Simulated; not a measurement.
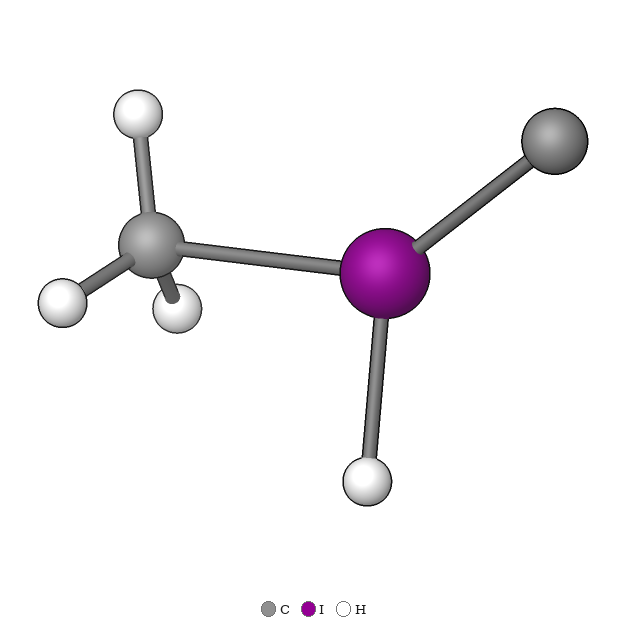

State: charge +1, singlet. The geometry was computed by an optimisation with PBE-D4/def2-SVP. No frequency run is at hand to confirm it as a minimum. Level of theory: RKS PBE-D4/def2-SVP, core potentials on I.

### What is the dispersion correction?

−10.4 kJ/mol.

Run time: the run behind this (7 atoms in its input) needed 11 s on 2 threads of Arm Neoverse V2. The host was shared, so the time is rough. The program was a development build.
